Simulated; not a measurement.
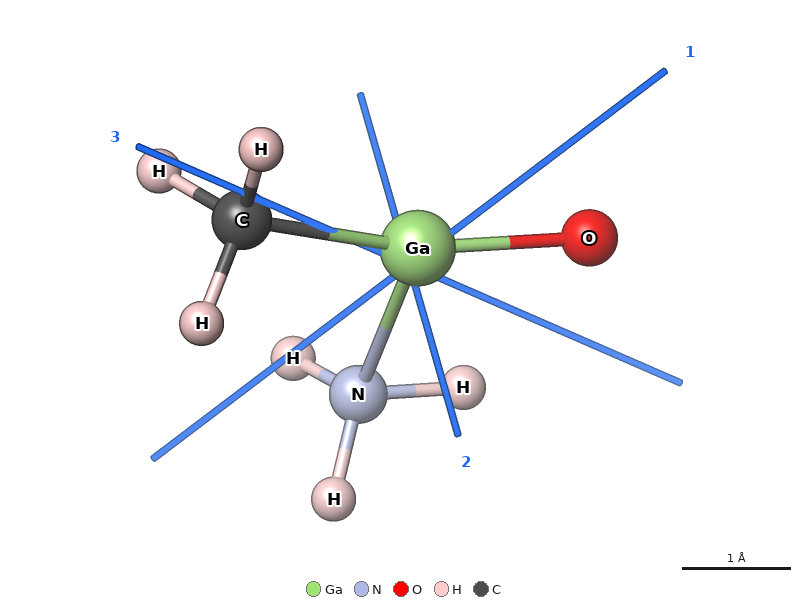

The three principal axes of inertia are drawn and numbered. Atoms fade into the background with distance from the viewer. The computed structure is the end point of a PBE0-D4/def2-TZVP optimisation. Masses are those of the most abundant isotopes; constants are for the rigid equilibrium geometry.

Which line is the a axis (least moment of inertia), which b and which c?

Answer. a is line 3, b is line 1, c is line 2; the moments are 81.7, 115, 191 u Å².

Classify the rotor and give the rotational constants (GHz).

Answer. An asymmetric top (Cs): A = 6.19, B = 4.39, C = 2.65 GHz. Ray's parameter κ is −0.02, midway between the limits.

Run time: the PBE0-D4/def2-TZVP run behind this (10 atoms in its input) took 29 s (wall time) on 4 threads of Arm Neoverse V1. The host was shared, so the time is rough. The program was a development build.
